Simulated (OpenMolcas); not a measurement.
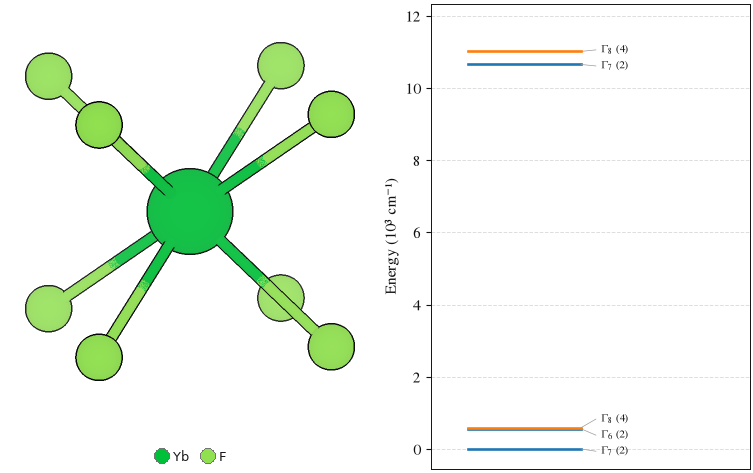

Yb³⁺ (4f¹³) as a dopant in CaF₂, a cluster with its 8 nearest F⁻ at 2.167 Å (cube) embedded in model potentials and point charges; the geometry was set, not optimised, and its levels. Labels give the representation in O, Td, D4 or D3 as the site allows (double group for half-integer spin) where it could be assigned and, in brackets, the degeneracy; spin-free states, where drawn, share the zero of the spin-orbit levels. The calculation used state-averaged CASSCF, active space 13 electrons in the shell 4f, basis ANO-RCC-VDZP on all atoms, DKH2 scalar Hamiltonian, spin-orbit coupling by RASSI with atomic mean-field integrals (OpenMolcas).

Q: What does the figure show?

A: The ground level is Γ₇, a Kramers doublet, 100 % from states of spin multiplicity 2, effective J = 3.49, with |mJ| = 5/2 the largest share (75 %). Its principal g values are 3.46, 3.46 and 3.46, isotropic. The next level lies at 560 cm⁻¹ (Γ₆). The lowest J multiplet spreads over 586 cm⁻¹. The active orbitals hold 99 to 100 % metal character (Löwdin), and the Mulliken charge of the metal is +2.80.

Limits of the model: the geometry is set by hand, with no relaxation and no charge compensation.

The OpenMolcas run behind this (21 atoms in its input) took 25 s of wall time on one thread of Arm Neoverse V1. The command was `OMP_NUM_THREADS=1 MOLCAS_MEM=2457 MOLCAS_PROJECT=a pymolcas a.inp > a.log`. The host was shared with other jobs, which can slow a run.
